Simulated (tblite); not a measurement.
## C₅H₁₂O: geometry relaxation

C₅H₁₂O, SMILES CCC(O)CC, computed with GFN2-xTB geometry optimisation, gas phase (tblite 0.8.0).

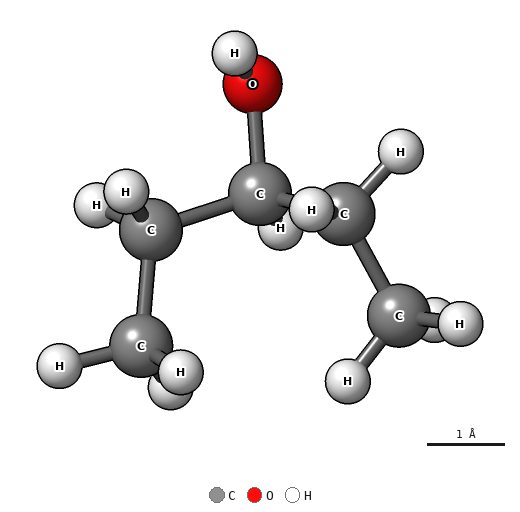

The input geometry (ball-and-stick view, seen at a tilt).

**Input file**
```
{"job": {"xc": "GFN2-xTB", "basis": "xTB", "kind": "relax"}, "charge": 0, "multiplicity": 1}
C     -1.737900    -0.580700     0.623600
C     -1.296100     0.600000    -0.232400
C      0.092800     0.421800    -0.878600
O      0.298500     1.588800    -1.710200
C      1.262900     0.311000     0.099200
C      1.598100    -1.120800     0.472900
H     -1.662400    -1.517300     0.071200
H     -2.788300    -0.442100     0.917500
H     -1.158700    -0.653900     1.547900
H     -1.307800     1.508500     0.388900
H     -2.036400     0.764900    -1.015100
H      0.062700    -0.437200    -1.559500
H      0.333200     2.358500    -1.106300
H      1.072100     0.901100     0.992900
H      2.154300     0.765400    -0.363900
H      1.842200    -1.712300    -0.400000
H      0.786000    -1.610800     1.005800
H      2.476200    -1.138800     1.134500
```

The first line tells a small driver script what to run in tblite; the rest is the geometry in Å.

Run on 1 CPU thread, shared host.

Command:
```bash
OMP_NUM_THREADS=1 python <driver script> task.json out
```

**What the program printed**
```
step      E/eV     max force
  0    -568.34254    1.263
  1    -568.37871    0.357
  2    -568.38706    0.310
  3    -568.39353    0.267
  4    -568.39786    0.187
  5    -568.39973    0.146
  6    -568.40100    0.124
  7    -568.40197    0.094
  8    -568.40274    0.076
  9    -568.40330    0.062
 10    -568.40378    0.066
 11    -568.40427    0.059
 12    -568.40481    0.058
 13    -568.40535    0.054
 14    -568.40585    0.056
 15    -568.40635    0.059
 16    -568.40688    0.057
 17    -568.40740    0.058
 18    -568.40784    0.052
 19    -568.40822    0.049
 20    -568.40862    0.056
 21    -568.40909    0.051
 22    -568.40953    0.055
 23    -568.40985    0.042
 24    -568.41006    0.037
 25    -568.41006    0.037
 26    -568.41015    0.033
 27    -568.41036    0.022
 28    -568.41041    0.023
 29    -568.41052    0.020
 30    -568.41058    0.021
 31    -568.41068    0.024
 32    -568.41079    0.023
 33    -568.41092    0.030
 34    -568.41107    0.032
 35    -568.41126    0.035
 36    -568.41147    0.032
 37    -568.41169    0.036
 38    -568.41188    0.035
 39    -568.41206    0.034
 40    -568.41224    0.032
 41    -568.41239    0.032
 42    -568.41251    0.037
 43    -568.41263    0.036
 44    -568.41277    0.032
 45    -568.41292    0.033
 46    -568.41306    0.026
 47    -568.41318    0.031
 48    -568.41331    0.030
 49    -568.41347    0.032
 50    -568.41364    0.031
 51    -568.41379    0.035
 52    -568.41390    0.037
 53    -568.41404    0.032
 54    -568.41423    0.043
 55    -568.41448    0.042
 56    -568.41469    0.027
 57    -568.41483    0.024
 58    -568.41493    0.021
 59    -568.41501    0.023
 60    -568.41508    0.017
 61    -568.41513    0.013
 62    -568.41517    0.011
 63    -568.41520    0.012
 64    -568.41523    0.013
 65    -568.41526    0.012
 66    -568.41528    0.012
 67    -568.41532    0.014
 68    -568.41536    0.018
 69    -568.41540    0.017
 70    -568.41543    0.015
 71    -568.41545    0.013
 72    -568.41547    0.012
 73    -568.41549    0.015
 74    -568.41551    0.011
 75    -568.41552    0.007
 76    -568.41553    0.006
 77    -568.41554    0.008
 78    -568.41555    0.008
 79    -568.41555    0.008
 80    -568.41556    0.009
 81    -568.41558    0.010
 82    -568.41559    0.012
 83    -568.41562    0.011
 84    -568.41564    0.010
 85    -568.41565    0.010
 86    -568.41567    0.011
 87    -568.41569    0.011
 88    -568.41570    0.010
 89    -568.41572    0.010
 90    -568.41573    0.009
 91    -568.41574    0.008
 92    -568.41575    0.007
 93    -568.41576    0.006
 94    -568.41577    0.007
 95    -568.41577    0.007
 96    -568.41578    0.006
 97    -568.41578    0.005
 98    -568.41579    0.005
 99    -568.41579    0.005
100    -568.41579    0.006
101    -568.41580    0.005
102    -568.41580    0.005
103    -568.41581    0.004
104    -568.41581    0.005
105    -568.41581    0.004
106    -568.41581    0.003
```

**Trajectory as extended XYZ (Å, eV, eV/Å), 6 of the 12 frames kept, from step=0 to step=106**
```
18
Properties=species:S:1:pos:R:3:forces:R:3 step=0 energy=-568.34254
C    -1.7379   -0.5807    0.6236   -0.3920  -0.0050   0.2690
C    -1.2961    0.6000   -0.2324    0.1050  -0.1300   0.4390
C     0.0928    0.4218   -0.8786   -0.3650   1.1410  -0.4000
O     0.2985    1.5888   -1.7102    0.0310  -0.1990   0.5620
C     1.2629    0.3110    0.0992    0.2950  -0.0250  -0.0730
C     1.5981   -1.1208    0.4729    0.3810  -0.2020   0.5650
H    -1.6624   -1.5173    0.0712    0.0300   0.0990   0.0640
H    -2.7883   -0.4421    0.9175    0.2880  -0.0750  -0.1060
H    -1.1587   -0.6539    1.5479   -0.0310   0.0020  -0.2410
H    -1.3078    1.5085    0.3889    0.1770  -0.1390  -0.0800
H    -2.0364    0.7649   -1.0151    0.1110  -0.0760  -0.1940
H     0.0627   -0.4372   -1.5595    0.1210   0.1900   0.0110
H     0.3332    2.3585   -1.1063   -0.0310  -0.4960  -0.4630
H     1.0721    0.9011    0.9929   -0.2120   0.0170   0.1920
H     2.1543    0.7654   -0.3639   -0.2600  -0.1760  -0.0970
H     1.8422   -1.7123   -0.4000   -0.0280  -0.0260  -0.1870
H     0.7860   -1.6108    1.0058    0.0060   0.0640  -0.0910
H     2.4762   -1.1388    1.1345   -0.2250   0.0360  -0.1720
18
Properties=species:S:1:pos:R:3:forces:R:3 step=19 energy=-568.40822
C    -1.7379   -0.5819    0.6285    0.0030   0.0090   0.0040
C    -1.2905    0.6110   -0.2065    0.0230  -0.0080  -0.0120
C     0.0874    0.4581   -0.8704    0.0090  -0.0220   0.0140
O     0.3125    1.5519   -1.7424    0.0020   0.0000  -0.0120
C     1.2535    0.3151    0.1272   -0.0190  -0.0130  -0.0080
C     1.5997   -1.1280    0.4792   -0.0010   0.0010   0.0050
H    -1.6515   -1.5073    0.0640   -0.0010   0.0210  -0.0310
H    -2.7782   -0.4545    0.9187   -0.0160  -0.0050   0.0090
H    -1.1468   -0.6713    1.5352    0.0150   0.0100   0.0180
H    -1.2816    1.5090    0.4211    0.0100  -0.0200  -0.0170
H    -2.0172    0.7750   -1.0068    0.0290   0.0210   0.0020
H     0.0761   -0.4103   -1.5390   -0.0110  -0.0100   0.0370
H     0.3138    2.3651   -1.2244   -0.0080  -0.0160   0.0180
H     1.0307    0.8784    1.0383   -0.0010  -0.0250  -0.0210
H     2.1348    0.7669   -0.3378   -0.0450   0.0190   0.0030
H     1.8293   -1.6966   -0.4190    0.0120   0.0320  -0.0170
H     0.7851   -1.6266    0.9941   -0.0240   0.0100   0.0040
H     2.4720   -1.1476    1.1284    0.0230  -0.0060   0.0050
18
Properties=species:S:1:pos:R:3:forces:R:3 step=38 energy=-568.41188
C    -1.7507   -0.5697    0.6269   -0.0060  -0.0050   0.0000
C    -1.2909    0.6210   -0.2027    0.0060  -0.0080  -0.0030
C     0.0824    0.4398   -0.8629    0.0120   0.0290  -0.0110
O     0.3170    1.5187   -1.7508    0.0020   0.0080  -0.0340
C     1.2438    0.3124    0.1398    0.0050  -0.0080  -0.0020
C     1.6204   -1.1266    0.4719    0.0100  -0.0050  -0.0050
H    -1.6771   -1.4881    0.0492    0.0040   0.0000  -0.0010
H    -2.7886   -0.4381    0.9242    0.0000   0.0150   0.0170
H    -1.1507   -0.6716    1.5272   -0.0120  -0.0090  -0.0010
H    -1.2613    1.5171    0.4264   -0.0110  -0.0160  -0.0030
H    -2.0113    0.8039   -1.0041   -0.0030  -0.0030   0.0090
H     0.0652   -0.4427   -1.5128   -0.0120   0.0200   0.0260
H     0.3079    2.3376   -1.2416    0.0000  -0.0110  -0.0120
H     1.0030    0.8564    1.0571    0.0020  -0.0100  -0.0080
H     2.1123    0.7941   -0.3179    0.0010   0.0070   0.0260
H     1.8729   -1.6682   -0.4368   -0.0010  -0.0020  -0.0030
H     0.8081   -1.6500    0.9677    0.0130   0.0060  -0.0080
H     2.4887   -1.1397    1.1273   -0.0090  -0.0070   0.0130
18
Properties=species:S:1:pos:R:3:forces:R:3 step=67 energy=-568.41532
C    -1.7759   -0.5501    0.6317    0.0030   0.0030   0.0010
C    -1.2923    0.6330   -0.1964   -0.0070  -0.0050   0.0010
C     0.0800    0.4203   -0.8508   -0.0140   0.0020   0.0010
O     0.3259    1.4549   -1.7863    0.0050  -0.0010   0.0080
C     1.2318    0.3145    0.1681   -0.0080   0.0020  -0.0090
C     1.6618   -1.1209    0.4470   -0.0020   0.0030  -0.0010
H    -1.7692   -1.4608    0.0369    0.0000   0.0120   0.0020
H    -2.7932   -0.3718    0.9740    0.0100  -0.0040   0.0010
H    -1.1467   -0.7000    1.5052   -0.0020   0.0050  -0.0040
H    -1.2501    1.5276    0.4338    0.0010  -0.0070  -0.0090
H    -2.0086    0.8271   -0.9989   -0.0010  -0.0020   0.0050
H     0.0501   -0.4886   -1.4615    0.0070   0.0050   0.0000
H     0.3205    2.2964   -1.3160    0.0000   0.0060  -0.0050
H     0.9472    0.8060    1.1021    0.0020  -0.0110  -0.0030
H     2.0863    0.8563   -0.2455    0.0030  -0.0030   0.0030
H     1.9846   -1.6018   -0.4734    0.0040  -0.0010   0.0040
H     0.8466   -1.7019    0.8688    0.0020  -0.0040   0.0000
H     2.4925   -1.1339    1.1494   -0.0020   0.0010   0.0040
18
Properties=species:S:1:pos:R:3:forces:R:3 step=86 energy=-568.41567
C    -1.7707   -0.5443    0.6374    0.0010   0.0050  -0.0030
C    -1.2942    0.6333   -0.2020    0.0010   0.0010  -0.0010
C     0.0788    0.4197   -0.8544   -0.0030  -0.0030   0.0040
O     0.3306    1.4552   -1.7872   -0.0010  -0.0050   0.0040
C     1.2246    0.3101    0.1712   -0.0010   0.0060  -0.0050
C     1.6625   -1.1243    0.4434    0.0000   0.0050  -0.0010
H    -1.7748   -1.4571    0.0462    0.0020   0.0020   0.0000
H    -2.7827   -0.3613    0.9922    0.0000  -0.0020   0.0030
H    -1.1306   -0.6920    1.5031   -0.0030   0.0030   0.0000
H    -1.2512    1.5327    0.4209   -0.0070   0.0000  -0.0030
H    -2.0136    0.8197   -1.0033    0.0030  -0.0030   0.0010
H     0.0511   -0.4882   -1.4664    0.0020   0.0010  -0.0020
H     0.3169    2.2979   -1.3191    0.0000  -0.0040   0.0030
H     0.9302    0.7928    1.1065    0.0060  -0.0090   0.0030
H     2.0797    0.8592   -0.2309    0.0040   0.0050  -0.0020
H     2.0083   -1.5930   -0.4748    0.0010  -0.0010  -0.0050
H     0.8466   -1.7189    0.8442   -0.0070   0.0010   0.0000
H     2.4797   -1.1354    1.1614    0.0020  -0.0010   0.0040
18
Properties=species:S:1:pos:R:3:forces:R:3 step=106 energy=-568.41581
C    -1.7680   -0.5408    0.6429    0.0010   0.0010  -0.0010
C    -1.2959    0.6316   -0.2059    0.0000   0.0010  -0.0010
C     0.0794    0.4205   -0.8542   -0.0010   0.0000   0.0000
O     0.3319    1.4583   -1.7841    0.0000   0.0000   0.0000
C     1.2241    0.3094    0.1723   -0.0010   0.0010  -0.0010
C     1.6611   -1.1263    0.4392    0.0000   0.0010   0.0000
H    -1.7691   -1.4578    0.0583    0.0010  -0.0020   0.0010
H    -2.7802   -0.3592    0.9974    0.0000  -0.0010  -0.0010
H    -1.1267   -0.6798    1.5091   -0.0010   0.0010   0.0020
H    -1.2608    1.5371    0.4087    0.0030   0.0000   0.0010
H    -2.0142    0.8062   -1.0107   -0.0010   0.0010  -0.0010
H     0.0542   -0.4859   -1.4686    0.0000   0.0000   0.0000
H     0.3187    2.2993   -1.3130    0.0000  -0.0010   0.0000
H     0.9293    0.7875    1.1097   -0.0010  -0.0020   0.0000
H     2.0793    0.8605   -0.2272    0.0000   0.0010   0.0010
H     2.0156   -1.5887   -0.4790    0.0000  -0.0010   0.0000
H     0.8412   -1.7233    0.8283   -0.0020   0.0000   0.0000
H     2.4713   -1.1422    1.1651    0.0030   0.0000   0.0000
```

**Results in brief**

```tsv
quantity	value
outcome	converged
total energy	−568.4158 eV
wall time	0.72 s
peak memory	0.19 GiB
```

Hardware: one thread of Arm Neoverse N1. The machine was shared with other jobs.
